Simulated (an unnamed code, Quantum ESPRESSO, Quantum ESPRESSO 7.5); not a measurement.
# Charging honeycomb InP, 2 layers, AB stacking

Wanted: the capacitance of honeycomb InP, 2 layers, AB stacking by the effective screening medium.

Program: Quantum ESPRESSO 7.5. Level of theory: plane-wave DFT, PBE, GBRV ultrasoft pseudopotentials (geometry by the unnamed code with PAW datasets; geometry under PBE-D3(BJ)). Results are calculated unless marked as measured.

### Step 1. The starting structure

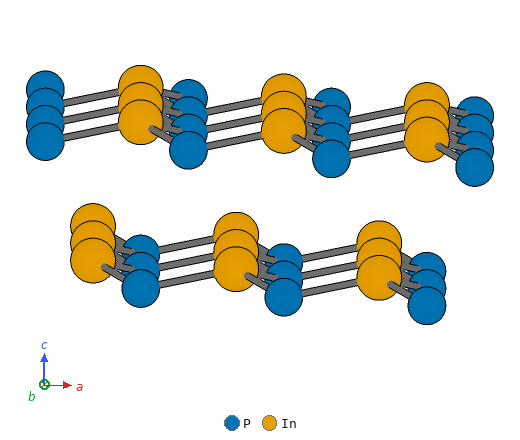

Start, viewed nearly edge on; phosphorus blue, indium orange. 3×3×1 cells are drawn. Bonds to atoms that aren't drawn are left out. Some periodic images of atoms are drawn too.

The cell holds 4 atoms: 2 P and 2 In. Its edges and angles: a = 4.250 Å, b = 4.250 Å, c = 20.300 Å, α = 90.0°, β = 90.0°, γ = 120.0°. It derives from InP. Vacuum lies along c.

This sheet is a model structure: its symmetry is held, and its stability is not tested here.

### Step 2. Geometry from the unnamed code

The geometry comes first, from a plane-wave PAW code, so that the later runs on this slab share one structure.

input.yaml

```yaml
crystal:
  lattice:
    - [4.25, 0.0, 0.0]
    - [-2.125, 3.6806079661, 0.0]
    - [0.0, 0.0, 20.3]
  atoms:
    - { symbol: P, position: [0.6666666667, 0.3333333333, 0.39408867] }
    - { symbol: In, position: [0.3333333333, 0.6666666667, 0.4187192118] }
    - { symbol: P, position: [0.0, 0.0, 0.5812807882] }
    - { symbol: In, position: [0.6666666667, 0.3333333333, 0.60591133] }
kpoints:
  mp_grid: { grid: [6, 6, 1] }
hamiltonian:
  xc: pbe
  dispersion: d3bj
scf:
  occupations: { method: fermi_dirac, width: 0.05 }
  convergence: { dr2_threshold: 1.0e-08 }
efield:
  axis: 3
  dipole_correction: true
  ramp_position: 0.97
  ramp_width: 0.04
relax:
  f_tol: 0.01
  cell: { fix: [c, alpha, beta] }
output:
  write_potential: true
  write_density: true
  volumetric_format: npy
```

Command:

```
> dft run input.yaml --threads 4 --pin off --max-ram 8192MiB --backend cpu --events-out ev --progress --plain --runs-dir out
```

Numbers of over 12 decimals in the logs are rounded to 6 here.

Output:

```text
Warning: relax.cell: scf.convergence.dr2_threshold = 1e-8 eV is looser than the 4e-10 eV advised for a relaxation that steers and ends on the stress (1e-10 eV for each atom of the cell: 4). What an SCF threshold leaves in a stress goes as its square root, and in the free energy as the threshold itself, and one threshold admits the most on a small cell: [figures from the program's tests cut] Set scf.convergence.dr2_threshold to 4e-10 eV or tighter. The threshold is an SCF's pass mark: one that does not reach it within its budget of iterations ends unconverged, or closes short of it on a stop that the run arms, and scf.convergence.dr2_threshold's page says what that costs each kind of run
Engine: dft, aarch64-unknown-linux-gnu
Pseudopotentials: kind: paw
Pseudopotential: P, paw, valence charge 5, recommended cutoff 420 eV (normal), P.paw
Pseudopotential: In, paw, valence charge 13, recommended cutoff 420 eV (normal), In.paw
Functional definition: PBE
  parameter kappa = 0.804
  parameter beta = 0.066725
  exchange = pbe_x(kappa = kappa, mu = beta*pi^2/3)
  correlation = pbe_c(beta = beta)
Crystal: 4 atoms, lattice volume = 317.544 Å³
Basis set: ecut = 420 eV, 6193 PW (Γ), exchange–correlation on 60×60×288 points (8 copies of the dense FFT grid, shifted against one another)
Bands: 22, of which v1, the nominal top of the filled ones, is band 18 counted from 1 (17 counted from 0)
Symmetry: 6 space group operations
Space group: P3m1 (ITA 156), of the structure as read, at distance tolerance 6.8e-5 Å
k-points: 7 of 36 (time reversal used)
Non-local potential: P, projectors of the file, l = 0: 2, l = 1: 2, l = 2: 2
Non-local potential: In, projectors of the file, l = 0: 2, l = 1: 2, l = 2: 2, l = 3: 2
PAW form: soft (Blöchl's): semilocal exchange-correlation on the pseudo side does not see the compensation charge
PAW one-centre angular grid: P, 110 points (default); XC on 64 Gauss nodes
PAW one-centre angular grid: In, 590 points (default); XC on 64 Gauss nodes
Initial density: superposition of atomic densities (neutral atoms: chi_scale 0, normalization atom), corrected by the library's trained network
Initial wavefunctions: pseudopotential atomic-orbital guess
Functional: x = pbe(κ = 0.804, μ = 0.219515), c = pbe(β = 0.066725)
SCF iter   1: F=—  HF=-12707.062598 eV  |F-HF|=—  |Δ(HF+E_count)|=         —  Δρ=2.13e-3  dr2=4.54e-2  ethr=1.77e-3  p=0.099 e·Å  D=5.66e-2 V/Å  ΔV_dip=-1.15 eV  dr2_dipole=9.98e-3  V_vac-E_F(+/−)=4.06/5.21 eV  ⟨swp⟩=8.9  Hψ=902  notcnv=0
efield: sawtooth ramp at fractional position 0.9700 (set: `efield.ramp_position`, or a place that a band, a saddle search or an elastic batch's reference lends), width 0.0400; the density the first Hamiltonian is built on has a dipole p = 0.099 e·Å; the dipole correction subtracts the counter field D = 5.66e-2 V/Å, which shifts the + side's vacuum level by -1.15 eV against the − side's; the planar-averaged density in the ramp window peaks in size at 2.1e-5 e/Å³
preconditioner: auto → Resta (q_TF=auto, 1.898 Å⁻¹)  ε∞=2.0  [insulator: Δε(μ)=0.820 eV  Ē_g=12.521 eV  σ=0.050 eV  W_gap=1.00  n_scr=42 (ndim 8)  ℏωp=12.5 eV  f_vac=0.595  D(μ)=0.00/eV (n_scr^D=0)  ε∞_Penn≈2.0  vacuum switching on, ρ_ref=1.1e-2 e/Å³]
SCF iter   2: F=—  HF=-12707.060153 eV  |F-HF|=—  |Δ(HF+E_count)|=   2.45e-3  Δρ=1.20e-3  dr2=2.04e-2  ethr=1.26e-4  p=0.153 e·Å  D=8.73e-2 V/Å  ΔV_dip=-1.77 eV  dr2_dipole=6.32e-3  V_vac-E_F(+/−)=3.73/5.50 eV  ⟨swp⟩=3.6  Hψ=401  notcnv=0
SCF iter   3: F=—  HF=-12707.057746 eV  |F-HF|=—  |Δ(HF+E_count)|=   2.41e-3  Δρ=5.99e-4  dr2=4.09e-3  ethr=5.66e-5  p=0.126 e·Å  D=7.19e-2 V/Å  ΔV_dip=-1.46 eV  dr2_dipole=9.69e-4  V_vac-E_F(+/−)=3.91/5.37 eV  ⟨swp⟩=2.4  Hψ=216  notcnv=0
SCF iter   4: F=—  HF=-12707.057776 eV  |F-HF|=—  |Δ(HF+E_count)|=   3.01e-5  Δρ=3.26e-4  dr2=7.17e-4  ethr=1.14e-5  p=0.134 e·Å  D=7.62e-2 V/Å  ΔV_dip=-1.55 eV  dr2_dipole=2.27e-5  V_vac-E_F(+/−)=3.87/5.42 eV  ⟨swp⟩=2.4  Hψ=195  notcnv=0
SCF iter   5: F=—  HF=-12707.057985 eV  |F-HF|=—  |Δ(HF+E_count)|=   2.09e-4  Δρ=1.17e-4  dr2=1.30e-4  ethr=1.99e-6  p=0.135 e·Å  D=7.72e-2 V/Å  ΔV_dip=-1.57 eV  dr2_dipole=2.29e-6  V_vac-E_F(+/−)=3.86/5.42 eV  ⟨swp⟩=2.6  Hψ=281  notcnv=0
SCF iter   6: F=—  HF=-12707.058024 eV  |F-HF|=—  |Δ(HF+E_count)|=   3.90e-5  Δρ=3.84e-5  dr2=6.23e-6  ethr=3.61e-7  p=0.136 e·Å  D=7.73e-2 V/Å  ΔV_dip=-1.57 eV  dr2_dipole=2.14e-9  V_vac-E_F(+/−)=3.86/5.43 eV  ⟨swp⟩=2.3  Hψ=216  notcnv=0
SCF iter   7: F=—  HF=-12707.057957 eV  |F-HF|=—  |Δ(HF+E_count)|=   6.67e-5  Δρ=1.21e-5  dr2=4.66e-7  ethr=1.73e-8  p=0.136 e·Å  D=7.72e-2 V/Å  ΔV_dip=-1.57 eV  dr2_dipole=1.90e-9  V_vac-E_F(+/−)=3.86/5.43 eV  ⟨swp⟩=2.0  Hψ=206  notcnv=0
SCF iter   8: F=—  HF=-12707.057958 eV  |F-HF|=—  |Δ(HF+E_count)|=   1.31e-6  Δρ=3.01e-6  dr2=3.02e-8  ethr=1.30e-9  p=0.135 e·Å  D=7.72e-2 V/Å  ΔV_dip=-1.57 eV  dr2_dipole=2.22e-9  V_vac-E_F(+/−)=3.86/5.43 eV  ⟨swp⟩=2.0  Hψ=281  notcnv=0
SCF iter   9: F=-12707.057958 eV  HF=-12707.057958 eV  |F-HF|=2.02e-9  |Δ(HF+E_count)|=   3.48e-8  Δρ=7.25e-7  dr2=2.13e-9  ethr=2.78e-11  p=0.135 e·Å  D=7.72e-2 V/Å  ΔV_dip=-1.57 eV  dr2_dipole=3.64e-10  V_vac-E_F(+/−)=3.86/5.43 eV  ⟨swp⟩=9.7  Hψ=1091  notcnv=0
SCF 1 converged in 9 iterations: F = -12707.057958 eV  dr2 = 2.13e-9
  greatest PAW one-centre occupation: 0.982 electrons in one spin orbital (limit 2), on the In atom at site 1 (counted from 0), in its partial waves of l = 2
relax step   1: F+E_penalty+E_count = -12707.05795839 eV  Δ(F+E_penalty+E_count) = +0.000e0 eV  max|allowed force component| = 1.065e-1 eV/Å  Δτ_max = 0.0000 Å  P = -0.607 GPa  Ω = 317.544 Å³  fix = [c, alpha, beta]  reactions: c -0.263 GPa  (9 SCF iters, accepted)
Crystal: 4 atoms, lattice volume = 310.775 Å³
Basis set: ecut = 420 eV, 5977 PW (Γ), exchange–correlation on 60×60×288 points (8 copies of the dense FFT grid, shifted against one another)
Initial density: handed on by an earlier stage of this run
Initial wavefunctions: those handed on with the density
iter 1 solved again at ethr=3.82e-4 eV; its pass at ethr=3.10e-3 eV (dr2=1.37e-1 eV) is discarded
SCF iter   1: F=—  HF=-12707.120300 eV  |F-HF|=—  |Δ(HF+E_count)|=         —  Δρ=5.94e-3  dr2=1.40e-1  ethr=3.82e-4  p=0.133 e·Å  D=7.72e-2 V/Å  ΔV_dip=-1.57 eV  dr2_dipole=4.41e-4  V_vac-E_F(+/−)=3.80/5.36 eV  ⟨swp⟩=1.7  Hψ=1194  notcnv=0
[...]
SCF iter   3: F=—  HF=-12707.099170 eV  |F-HF|=—  |Δ(HF+E_count)|=   2.55e-3  Δρ=1.57e-3  dr2=4.92e-3  ethr=8.15e-5  p=0.132 e·Å  D=7.69e-2 V/Å  ΔV_dip=-1.56 eV  dr2_dipole=8.01e-5  V_vac-E_F(+/−)=3.71/5.27 eV  ⟨swp⟩=2.4  Hψ=220  notcnv=0
SCF iter   4: F=—  HF=-12707.100627 eV  |F-HF|=—  |Δ(HF+E_count)|=   1.46e-3  Δρ=5.21e-4  dr2=2.48e-3  ethr=1.37e-5  p=0.140 e·Å  D=8.16e-2 V/Å  ΔV_dip=-1.66 eV  dr2_dipole=9.08e-4  V_vac-E_F(+/−)=3.68/5.34 eV  ⟨swp⟩=2.0  Hψ=198  notcnv=0
SCF iter   5: F=—  HF=-12707.100441 eV  |F-HF|=—  |Δ(HF+E_count)|=   1.86e-4  Δρ=1.67e-4  dr2=4.35e-4  ethr=6.90e-6  p=0.131 e·Å  D=7.61e-2 V/Å  ΔV_dip=-1.54 eV  dr2_dipole=1.35e-4  V_vac-E_F(+/−)=3.75/5.29 eV  ⟨swp⟩=2.4  Hψ=219  notcnv=0
SCF iter   6: F=—  HF=-12707.100399 eV  |F-HF|=—  |Δ(HF+E_count)|=   4.12e-5  Δρ=6.46e-5  dr2=2.69e-5  ethr=1.21e-6  p=0.132 e·Å  D=7.71e-2 V/Å  ΔV_dip=-1.57 eV  dr2_dipole=6.58e-6  V_vac-E_F(+/−)=3.74/5.31 eV  ⟨swp⟩=2.0  Hψ=178  notcnv=0
SCF iter   7: F=—  HF=-12707.100407 eV  |F-HF|=—  |Δ(HF+E_count)|=   7.56e-6  Δρ=1.66e-5  dr2=1.80e-6  ethr=7.48e-8  p=0.133 e·Å  D=7.74e-2 V/Å  ΔV_dip=-1.57 eV  dr2_dipole=3.88e-7  V_vac-E_F(+/−)=3.74/5.31 eV  ⟨swp⟩=2.0  Hψ=202  notcnv=0
SCF iter   8: F=—  HF=-12707.100334 eV  |F-HF|=—  |Δ(HF+E_count)|=   7.32e-5  Δρ=3.21e-6  dr2=4.88e-8  ethr=4.99e-9  p=0.133 e·Å  D=7.75e-2 V/Å  ΔV_dip=-1.57 eV  dr2_dipole=5.93e-9  V_vac-E_F(+/−)=3.74/5.31 eV  ⟨swp⟩=2.3  Hψ=245  notcnv=0
SCF iter   9: F=-12707.100334 eV  HF=-12707.100334 eV  |F-HF|=1.07e-10  |Δ(HF+E_count)|=   3.75e-8  Δρ=7.63e-7  dr2=1.76e-9  ethr=2.78e-11  p=0.133 e·Å  D=7.75e-2 V/Å  ΔV_dip=-1.57 eV  dr2_dipole=6.01e-12  V_vac-E_F(+/−)=3.74/5.31 eV  ⟨swp⟩=10.3  Hψ=1127  notcnv=0
SCF 2 converged in 9 iterations: F = -12707.100334 eV  dr2 = 1.76e-9
relax step   2: F+E_penalty+E_count = -12707.10033384 eV  Δ(F+E_penalty+E_count) = -4.238e-2 eV  max|allowed force component| = 4.330e-3 eV/Å  Δτ_max = 0.1910 Å  P = +0.024 GPa  Ω = 310.775 Å³  energy of the carried Pulay correction = +4.931e-4 eV  fix = [c, alpha, beta]  reactions: c +0.008 GPa  (9 SCF iters, accepted)
Initial wavefunctions: pseudopotential atomic-orbital guess (no wavefunctions were taken with the density)
iter 1 solved again at ethr=5.61e-7 eV; its pass at ethr=3.10e-3 eV (dr2=2.02e-4 eV) is discarded
SCF iter   1: F=—  HF=-12707.099868 eV  |F-HF|=—  |Δ(HF+E_count)|=         —  Δρ=2.13e-5  dr2=2.47e-7  ethr=5.61e-7  p=0.133 e·Å  D=7.75e-2 V/Å  ΔV_dip=-1.57 eV  dr2_dipole=2.88e-13  V_vac-E_F(+/−)=3.74/5.31 eV  ⟨swp⟩=4.1  Hψ=1391  notcnv=0
efield: sawtooth ramp at fractional position 0.9700 (set: `efield.ramp_position`, or a place that a band, a saddle search or an elastic batch's reference lends), width 0.0400; the density the first Hamiltonian is built on has a dipole p = 0.133 e·Å; the dipole correction subtracts the counter field D = 7.75e-2 V/Å, which shifts the + side's vacuum level by -1.57 eV against the − side's; the planar-averaged density in the ramp window peaks in size at 1.0e-7 e/Å³
eigensolver tolerance schedule: the retry pair's looser diagonalisation over-reported the residual by 817.73 of it (diagonalisation noise at 0.17 of the residual, at the tolerance the schedule requests for it); recorded, not acted on — ethr = c·dr2/N_el stays at c = 1.0e-1
preconditioner: auto → Resta (q_TF=auto, 1.905 Å⁻¹)  ε∞=2.0  [insulator: Δε(μ)=1.002 eV  Ē_g=12.589 eV  σ=0.050 eV  W_gap=1.00  n_scr=42 (ndim 8)  ℏωp=12.6 eV  f_vac=0.610  D(μ)=0.00/eV (n_scr^D=0)  ε∞_Penn≈2.0  vacuum switching on, ρ_ref=1.1e-2 e/Å³]
SCF iter   2: F=—  HF=-12707.099795 eV  |F-HF|=—  |Δ(HF+E_count)|=   7.25e-5  Δρ=9.77e-6  dr2=4.87e-8  ethr=6.86e-10  p=0.133 e·Å  D=7.75e-2 V/Å  ΔV_dip=-1.57 eV  dr2_dipole=4.32e-11  V_vac-E_F(+/−)=3.74/5.31 eV  ⟨swp⟩=3.6  Hψ=372  notcnv=0
SCF iter   3: F=-12707.099795 eV  HF=-12707.099795 eV  |F-HF|=1.88e-9  |Δ(HF+E_count)|=   7.91e-8  Δρ=2.08e-6  dr2=4.23e-9  ethr=2.78e-11  p=0.133 e·Å  D=7.75e-2 V/Å  ΔV_dip=-1.57 eV  dr2_dipole=2.05e-10  V_vac-E_F(+/−)=3.74/5.31 eV  ⟨swp⟩=13.0  Hψ=1238  notcnv=0
SCF 3 converged in 3 iterations: F = -12707.099795 eV  dr2 = 4.23e-9
relax step   3: F+E_penalty+E_count = -12707.09979536 eV  Δ(F+E_penalty+E_count) = +5.385e-4 eV  max|allowed force component| = 4.291e-3 eV/Å  Δτ_max = 0.0000 Å  P = +0.023 GPa  Ω = 310.775 Å³  fix = [c, alpha, beta]  reactions: c +0.008 GPa  stress off target by 3.14e-2 GPa on what of the cell is left free  SCF on the basis re-selected at this cell (its energy is not comparable with the rows above)  (3 SCF iters)
basis re-selected at this cell: Δ(F+E_penalty+E_count) = +5.385e-4 eV, ΔP = -0.000 GPa vs the last step (what re-selecting the basis moved, of the pressure what is left beyond the Pulay correction that the steps carried, after the strain that the cell walked since its last selection, with what the two solves' SCF thresholds leave and, on support functions, any second-order correction that the steps lacked; it is no m [...]
SCF converged after 3 iterations
Free energy (F): -12707.099795 eV
Harris-Foulkes:  -12707.099795 eV  (|F-HF|=1.88e-9)
Internal energy: -12707.099783 eV  (E = F + TS)
E sigma→0 (E₀):  -12707.099789 eV
Entropy (-TS):   -0.000012 eV (-0.003 meV/atom)
Fermi energy:    -0.716452 eV
Dipole field:    D = 0.077483 V/Å  (p = 0.133072 e·Å, saw-weighted, corrected)
Work function:   Φ+ = 3.7381 eV   Φ− = 5.3110 eV
Levels:          The Fermi level and band energies are counted from a zero that moves with the ramp; work functions are not
--- Per-component energies (eV) ---
  E_band       = -391.137341
  E_kinetic    = 622.612281
  E_local      = -15246.938040  (includes V_loc(G=0)·N_el)
  E_nonlocal   = 802.295951
  E_hartree    = 7185.107418
  E_xc         = -551.249286
  E_vxc        = -316.846833  (∫ρ·V_xc dr)
  E_paw        = -9448.437962  (= ΣΔE_a)
  E_vpaw       = -621.599428  (= ΣTr[D̂ρ^β])
  E_aug_tail   = 0.000059  (compensation charges beyond the density's cutoff)
  E_efield     = 0.005155  (sawtooth field / dipole correction)
  E_vefield    = -0.879609  (∫n·V_field dr)
  E_ewald      = 3930.325239
  E_disp       = -0.820600  (pairwise vdW)
  E_smearing   = -0.000012  (= −TS)
  E_closure    = -0.000000  (closes the sum)
  Σ components = -12707.099795   (vs F -12707.099795, Δ=0.00e0)
--- Forces (eV/Å), atoms counted from 1 ---
  atom   1  P     -0.00000000     0.00000000    -0.00229764
  atom   2  In     0.00000000    -0.00000000    -0.00429149
  atom   3  P     -0.00000000     0.00000000     0.00369842
  atom   4  In     0.00000000    -0.00000000     0.00288697
  max |Σ_I F_I| component: 3.75e-6 eV/Å
--- Stress (GPa, compression-positive) ---
        0.031402       0.000000       0.000000
        0.000000       0.031402      -0.000000
        0.000000      -0.000000       0.007568
  P = ⅓ Tr σ = 0.0235 GPa (0.235 kbar)
--- Band table (eV; the first three rows and the last of 7) ---
  k-point 0: bands = [... 14 lower, -1.9094, -1.9094, -1.2748, -1.2748, -0.2723, 0.0792, 1.8877, 3.0473]
  k-point 1: bands = [... 14 lower, -2.9859, -2.3503, -1.7858, -1.6475, 0.6421, 1.2365, 2.0213, 2.8436]
  k-point 2: bands = [... 14 lower, -3.0249, -3.0098, -2.2506, -1.4460, 0.2864, 1.2055, 1.6935, 2.7491]
  k-point 6: bands = [... 14 lower, -4.5934, -4.0325, -1.7201, -1.3185, 0.6068, 0.8148, 3.8102, 4.0716]
--- Relaxed structure (2 steps of the walk, 2 accepted, 1 SCFs on fresh bases) ---
  F+E_penalty+E_count = -12707.09979536 eV   max|allowed force component| = 4.291e-3 eV/Å   (the final SCF, on the basis selected at the relaxed cell)
  cell:  # Å, volume = 310.7749 Å³
    - [4.204454, 0.0, 0]
    - [-2.102227, 3.641164, 0]
    - [0, 0, 20.3]
  atoms:
    - { symbol: P, position: [0.666667, 0.333333, 0.402084] }
    - { symbol: In, position: [0.333333, 0.666667, 0.428129] }
    - { symbol: P, position: [-2.6342365216974583e-17, -1.8503717076008884e-17, 0.572193] }
    - { symbol: In, position: [0.666667, 0.333333, 0.597594] }
```

Run time: 4.5 s. Hardware: 4 threads of Arm Neoverse V2, shared host; peak memory 0.55 GiB; 15 s of CPU time.

The steps of the relaxation:

| step | energy less that of the first step (eV) | largest force component (eV/Å) | pressure (GPa) | volume (Å³) |
| --- | --- | --- | --- | --- |
| 1 | 0.0000 | 0.1065 | -0.61 | 317.54 |
| 2 | -0.0424 | 0.0043 | 0.02 | 310.77 |
| 3* | -0.0418 | 0.0043 | 0.02 | 310.77 |

Relaxation steps marked * repeat the geometry before them on a plane-wave basis chosen anew for their cell, so energy and pressure can jump there.

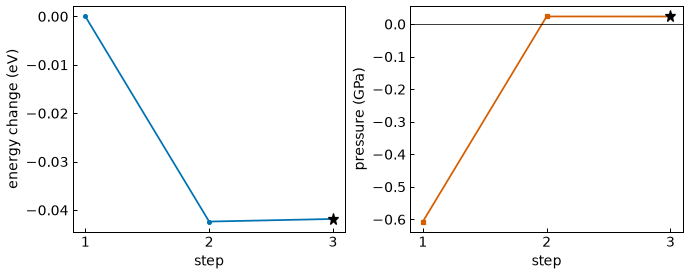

Energy and pressure along the relaxation. Stars mark steps on a basis chosen anew.

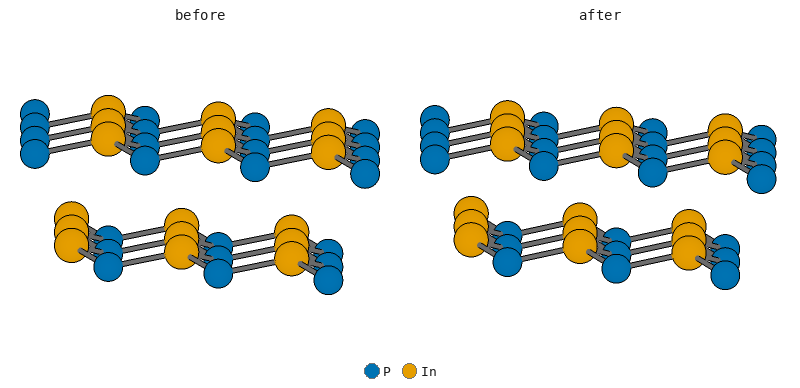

Before and after, at one scale. Bonds to atoms that aren't drawn are left out.

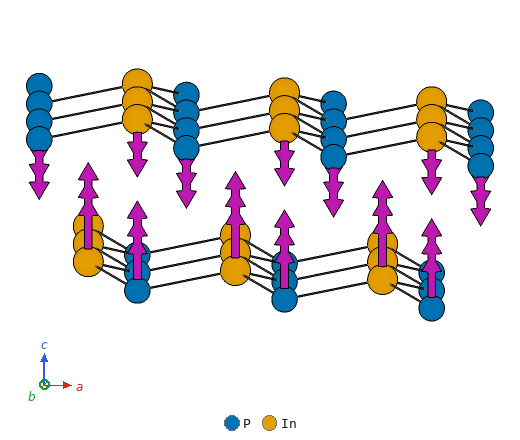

Displacements in the relaxation, exaggerated, measured against the changing cell; the longest in the cell stands for 0.19 Å. Bonds to atoms that aren't drawn are left out. 3×3×1 cells are drawn. Some periodic images of atoms are drawn too.

```csv
cell as run,before,after,change
a (Å),4.250,4.204,-1.1 %
b (Å),4.250,4.204,-1.1 %
```

The atoms that moved most (Å, along periodic axes as changes of fractional coordinates times the final cell, across vacuum about the mean position):

```csv
atom,dx,dy,dz,length
In2,0.000,0.000,0.191,0.191
P3,0.000,0.000,-0.184,0.184
In4,0.000,0.000,-0.169,0.169
P1,0.000,0.000,0.162,0.162
```

The relaxed structure:

```xyz
4
Lattice="4.2045 0.0000 0.0000 -2.1022 3.6412 0.0000 0.0000 0.0000 20.3000" Properties=species:S:1:pos:R:3
P     2.1022    1.2137    8.1623
In    0.0000    2.4274    8.6910
P     0.0000    0.0000   11.6155
In    2.1022    1.2137   12.1312
```

Numbers from this step:

| Quantity | Value |
| --- | --- |
| free energy | -12707.0998 eV |
| Fermi energy | -0.7165 eV |
| gap by band count | 1.002 eV |
| symmetry operations | 6 |
| dipole along the normal | 0.1331 e·Å |
| vacuum level at the upper face over a Fermi level inside the gap | 3.738 eV |
| vacuum level at the lower face over a Fermi level inside the gap | 5.311 eV |

(Part 1 of 4 ends here.)

[Logs are printed without paths, hosts, clocks, repeated set-up lines and the standing remarks that a program may print on its own settings, such as how far it seeks lower states.]

[Hosts, paths, dates, database ids (printed as entryN), source tags and the programs' standing remarks are cut or masked in the printed files.]

[Maps of the electrostatic potential energy from the unnamed code leave out the sawtooth potential of an applied field or a dipole correction, so their vacuum need not be flat; planar profiles and work functions include it.]
